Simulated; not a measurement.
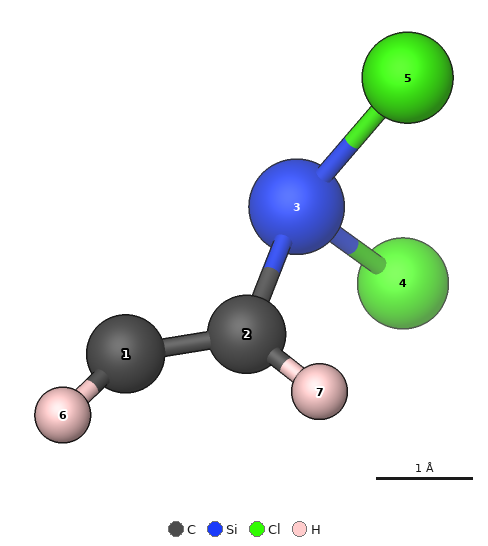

Figure 1. The structure as given in the input (ball-and-stick view, seen at a tilt; atoms are numbered from 1 in the order of the input).

Geometry relaxation of C2H2Cl2Si (part 1 of 2)

C2H2Cl2Si, computed with wB97X-V/def2-SVP, RKS.

Figures and captions count atoms from 1; the log counts them from 0 in places.

### What the program printed
```
The last accepted step is kept in runs//last_step.txt (removed where the run ends without a failure and the disk answers)
Functional definition: wB97X-V
  name "wB97X-V"
  parameter omega = 0.3/bohr
  parameter cx = 0.167
  parameter cx1 = 0.603
  parameter cx2 = 1.194
  parameter css0 = 0.556
  parameter css1 = -0.257
  parameter cos0 = 1.219
  parameter cos1 = -1.850
  parameter b = 6.0
  parameter c = 0.01
  exchange = spin_sum(e_x_unif_sr(omega)*poly(b97_u_x, 1 - cx, cx1, cx2)) + cx*exact_x_sr(omega) + exact_x_lr(omega)
  correlation = spin_sum(e_c_pw_same_spin*poly(b97_u_same, css0, css1))
      + integral(e_c_pw_opposite_spin*poly(b97_u_opposite, cos0, cos1)) + vv10(b, c)
959 factors; integrals over basis functions are off by at most 4.4e-4 eV
323 factors; integrals over basis functions are off by at most 3.6e-7 eV
mean field evaluation 1: about -35001.2849 eV, gradient 4.5e1 eV
mean field evaluation 2: about -34983.5454 eV, gradient 8.1e1 eV
mean field evaluation 4: about -35008.4960 eV, gradient 8.3e0 eV
mean field evaluation 8: about -35008.7912 eV, gradient 7.5e-1 eV
mean field evaluation 16: about -35008.8109 eV, gradient 3.1e-4 eV
mean field -35008.81093509 eV, -1286.5500720401 hartree, gradient 2.5e-5 eV, S^2 0.000000; 0 other end points of the search recorded, 0 dependent functions left out
the calculation of the forces begins
reference -35008.81093366 eV, -1286.5500719878 hartree; 31, 31 occupied and 61, 61 virtual orbitals, 959 factors
relax step   1: F+E_penalty+E_count = -35008.81093509 eV  Δ(F+E_penalty+E_count) = +0.000e0 eV  max|allowed force component| = 4.307e0 eV/Å  Δτ_max = 0.0000 Å  (35 SCF iters, accepted)
these checks for a lower state are left out or cut short: starts, cluster_reference, orbital_swaps, neighbouring_geometries, increment
959 factors; integrals over basis functions are off by at most 4.1e-4 eV
323 factors; integrals over basis functions are off by at most 3.7e-7 eV
mean field -35009.39281483 eV, -1286.5714557263 hartree, gradient 2.4e-5 eV, S^2 0.000000; 0 other end points of the search recorded, 0 dependent functions left out
[... from here on the field's lines of each further geometry are left out, up to the last ...]
relax step   2: F+E_penalty+E_count = -35009.39281483 eV  Δ(F+E_penalty+E_count) = -5.819e-1 eV  max|allowed force component| = 3.509e0 eV/Å  Δτ_max = 0.1931 Å  (40 SCF iters, accepted)
relax step   3: F+E_penalty+E_count = -35009.70221386 eV  Δ(F+E_penalty+E_count) = -3.094e-1 eV  max|allowed force component| = 2.049e0 eV/Å  Δτ_max = 0.1949 Å  (40 SCF iters, accepted)
relax step   4: F+E_penalty+E_count = -35010.02190824 eV  Δ(F+E_penalty+E_count) = -3.197e-1 eV  max|allowed force component| = 1.348e0 eV/Å  Δτ_max = 0.1950 Å  (42 SCF iters, accepted)
relax step   5: F+E_penalty+E_count = -35010.19999132 eV  Δ(F+E_penalty+E_count) = -1.781e-1 eV  max|allowed force component| = 2.704e0 eV/Å  Δτ_max = 0.1973 Å  (38 SCF iters, accepted)
relax step   6: F+E_penalty+E_count = -35010.40863614 eV  Δ(F+E_penalty+E_count) = -2.086e-1 eV  max|allowed force component| = 1.622e0 eV/Å  Δτ_max = 0.0660 Å  (33 SCF iters, accepted)
relax step   7: F+E_penalty+E_count = -35010.74633825 eV  Δ(F+E_penalty+E_count) = -3.377e-1 eV  max|allowed force component| = 1.913e0 eV/Å  Δτ_max = 0.1946 Å  (36 SCF iters, accepted)
relax step   8: F+E_penalty+E_count = -35010.93627045 eV  Δ(F+E_penalty+E_count) = -1.899e-1 eV  max|allowed force component| = 1.403e0 eV/Å  Δτ_max = 0.1945 Å  (34 SCF iters, accepted)
relax step   9: F+E_penalty+E_count = -35011.03706963 eV  Δ(F+E_penalty+E_count) = -1.008e-1 eV  max|allowed force component| = 2.165e0 eV/Å  Δτ_max = 0.1948 Å  (34 SCF iters, accepted)
relax step  10: F+E_penalty+E_count = -35011.12867220 eV  Δ(F+E_penalty+E_count) = -9.160e-2 eV  max|allowed force component| = 3.433e-1 eV/Å  Δτ_max = 0.1999 Å  (34 SCF iters, accepted)
relax step  11: F+E_penalty+E_count = -35011.15905050 eV  Δ(F+E_penalty+E_count) = -3.038e-2 eV  max|allowed force component| = 1.114e-1 eV/Å  Δτ_max = 0.1867 Å  (32 SCF iters, accepted)
relax step  12: F+E_penalty+E_count = -35011.16795202 eV  Δ(F+E_penalty+E_count) = -8.902e-3 eV  max|allowed force component| = 5.699e-2 eV/Å  Δτ_max = 0.0755 Å  (33 SCF iters, accepted)
relax step  13: F+E_penalty+E_count = -35011.17883928 eV  Δ(F+E_penalty+E_count) = -1.089e-2 eV  max|allowed force component| = 3.411e-1 eV/Å  Δτ_max = 0.1922 Å  (34 SCF iters, accepted)
relax step  14: F+E_penalty+E_count = -35011.17641960 eV  Δ(F+E_penalty+E_count) = +2.420e-3 eV  max|allowed force component| = 2.598e-1 eV/Å  Δτ_max = 0.1038 Å  (32 SCF iters, rejected (line search))
relax step  15: F+E_penalty+E_count = -35011.18055954 eV  Δ(F+E_penalty+E_count) = -1.720e-3 eV  max|allowed force component| = 5.444e-2 eV/Å  Δτ_max = 0.0517 Å  (34 SCF iters, accepted)
relax step  16: F+E_penalty+E_count = -35011.18094551 eV  Δ(F+E_penalty+E_count) = -3.860e-4 eV  max|allowed force component| = 3.956e-2 eV/Å  Δτ_max = 0.0224 Å  (34 SCF iters, accepted)
relax step  17: F+E_penalty+E_count = -35011.18127575 eV  Δ(F+E_penalty+E_count) = -3.302e-4 eV  max|allowed force component| = 3.082e-2 eV/Å  Δτ_max = 0.0116 Å  (28 SCF iters, accepted)
the calculation of the forces begins
reference -35011.18137480 eV, -1286.6371840929 hartree; 31, 31 occupied and 61, 61 virtual orbitals, 959 factors
relax step  18: F+E_penalty+E_count = -35011.18137626 eV  Δ(F+E_penalty+E_count) = -1.005e-4 eV  max|allowed force component| = 1.942e-3 eV/Å  Δτ_max = 0.0046 Å  (27 SCF iters, accepted)
```

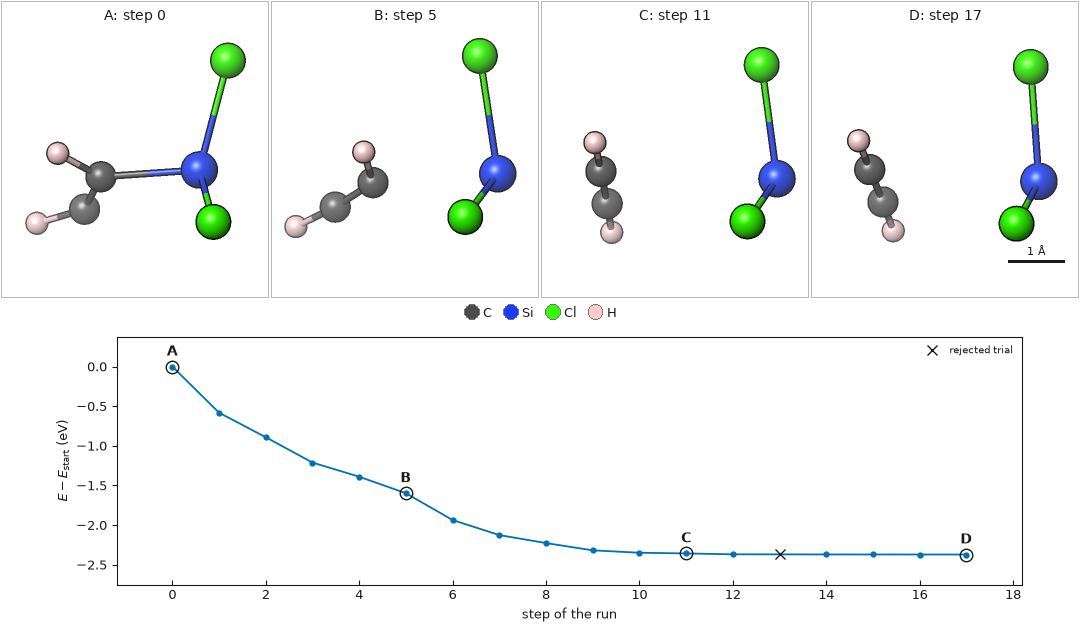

Figure 2. Frames of the relaxation (ball-and-stick view, seen at a tilt) above the curves, on which the letters mark them (the first geometry is step 0 here and step 1 in the log).

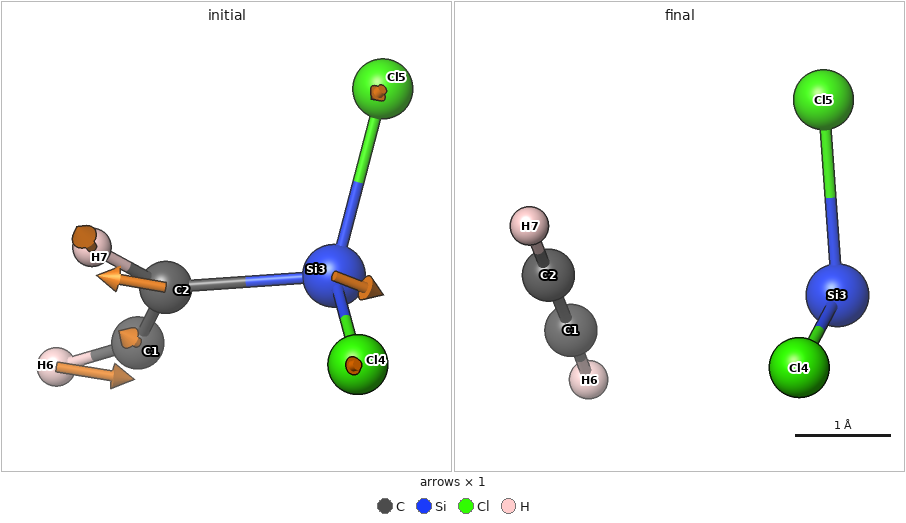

Figure 3. Before (left) and after (right) the relaxation, at one scale (ball-and-stick view, seen at a tilt). The orange arrows give the displacements, at true length. After 17 geometry steps the energy has fallen by 2.370 eV. The largest force component goes from 4.3 to 0.0019 eV/Å. The line search rejected the trial step at point 13 (counted from 0) and went back. H6 moves most after the best rigid fit: 0.85 Å. By element the largest moves are H 0.85 Å, C 0.76 Å, Si 0.64 Å, Cl 0.22 Å. Among the contacts that change: C2–Si3 1.849 → 3.052 Å, C1–C2 1.302 → 1.210 Å, Si3–Cl4 2.046 → 2.098 Å, C2–H7 1.096 → 1.079 Å. Bonds break: C2–Si3 (1.85 → 3.05 Å). Among the angles that change: C1–C2–H7 121.6° → 179.4°, C2–C1–H6 140.4° → 178.6°, Cl4–Si3–Cl5 108.1° → 100.2°. (Atoms are counted from 1 in the order of the input.)

```
959 factors; integrals over basis functions are off by at most 3.1e-4 eV
323 factors; integrals over basis functions are off by at most 3.8e-7 eV
mean field -35011.18137626 eV, -1286.6371841464 hartree, gradient 1.5e-5 eV, S^2 0.000000; 1 other end points of the search recorded, 0 dependent functions left out
the calculation of the forces begins
reference -35011.18137480 eV, -1286.6371840929 hartree; 31, 31 occupied and 61, 61 virtual orbitals, 959 factors
Total energy: -35011.18137480 eV, -1286.6371840929 hartree
Atom 0 at    -0.477495     1.359132     0.945506 Å, force     0.000029     0.001528    -0.001942 eV/Å
Atom 1 at    -0.338046     0.286566     1.488959 Å, force     0.000058    -0.000285     0.000103 eV/Å
Atom 2 at     0.364966    -0.408227    -1.398818 Å, force     0.000116    -0.000627     0.000069 eV/Å
Atom 3 at    -1.023958    -1.947468    -1.074584 Å, force    -0.000951     0.000281     0.000033 eV/Å
Atom 4 at     2.063556    -1.244034    -0.493592 Å, force     0.000654     0.000609     0.000402 eV/Å
Atom 5 at    -0.608452     2.325152     0.484536 Å, force    -0.000195     0.000062     0.000783 eV/Å
Atom 6 at    -0.210871    -0.673820     1.963194 Å, force     0.000288    -0.001568     0.000551 eV/Å
Dipole moment:    -0.100831     0.356127     0.105142 e Å
```

### Trajectory as extended XYZ (Å, eV, eV/Å), 18 frames, from step=1 to step=18
```
7
Properties=species:S:1:pos:R:3:forces:R:3 step=1 energy=-35008.81094
C    -0.4672    1.5498    0.6593    0.0690  -1.4578   1.3903
C    -0.1936    0.2791    0.7379   -0.9764   4.3071  -0.0043
Si    0.3016   -0.6358   -0.7911    0.5604  -1.1594  -1.5882
Cl   -1.0131   -2.1666   -1.1309   -0.3814  -0.7516  -0.0010
Cl    2.1641   -1.4435   -0.5346    0.6360  -0.5202   0.1897
H    -0.7725    2.3764    1.2856   -0.1226   0.3808   0.1949
H    -0.2496   -0.2621    1.6890    0.2150  -0.7989  -0.1814
7
Properties=species:S:1:pos:R:3:forces:R:3 step=2 energy=-35009.39281
C    -0.5090    1.6675    0.7395    0.4469  -2.5565   0.7083
C    -0.2046    0.4090    0.6391   -0.9624   3.5090   0.8851
Si    0.3207   -0.6578   -0.8666    0.4217  -1.0056  -1.0308
Cl   -0.9661   -2.2967   -1.0877    0.0145   0.1512   0.2090
Cl    2.1643   -1.5841   -0.5004   -0.1472   0.1143   0.1784
H    -0.8175    2.4254    1.4668    0.0502   0.0994  -0.3860
H    -0.2180   -0.2659    1.5245    0.1765  -0.3117  -0.5640
7
Properties=species:S:1:pos:R:3:forces:R:3 step=3 energy=-35009.70221
C    -0.5234    1.6844    0.7957    0.3298  -2.0492   0.7217
C    -0.2047    0.4771    0.5577   -0.6869   1.8070   1.4688
Si    0.3415   -0.6593   -0.9760    0.3272  -0.7854  -0.7928
Cl   -0.9964   -2.3028   -0.9772    0.1756   0.3298   0.1659
Cl    2.1542   -1.5855   -0.3865   -0.3424   0.2116   0.0686
H    -0.8316    2.4162    1.5537    0.0962   0.1956  -0.7480
H    -0.1700   -0.3329    1.3478    0.1005   0.2906  -0.8841
7
Properties=species:S:1:pos:R:3:forces:R:3 step=4 energy=-35010.02191
C    -0.5326    1.6546    0.8805   -0.2495   0.0672   1.2542
C    -0.2098    0.5214    0.5308    0.0335  -1.2728   1.3481
Si    0.3674   -0.6465   -1.1295    0.2708  -0.9192  -0.3292
Cl   -1.0042   -2.2800   -0.8542    0.2092   0.4738  -0.0371
Cl    2.1089   -1.5710   -0.2708   -0.3611   0.3438  -0.1438
H    -0.8413    2.4421    1.5756    0.1136   0.2536  -0.9135
H    -0.1188   -0.4234    1.1828   -0.0165   1.0536  -1.1786
```

Timing: the run behind this (7 atoms in its input) needed 3.5 min of wall time on one thread of Intel Xeon Platinum 8375C (Ice Lake). Launch command: `dft run input.yaml --threads 1 --pin off --max-ram 3480MiB --events-out events.jsonl --progress --plain --runs-dir runs`. The host was shared, and the program was a development build.
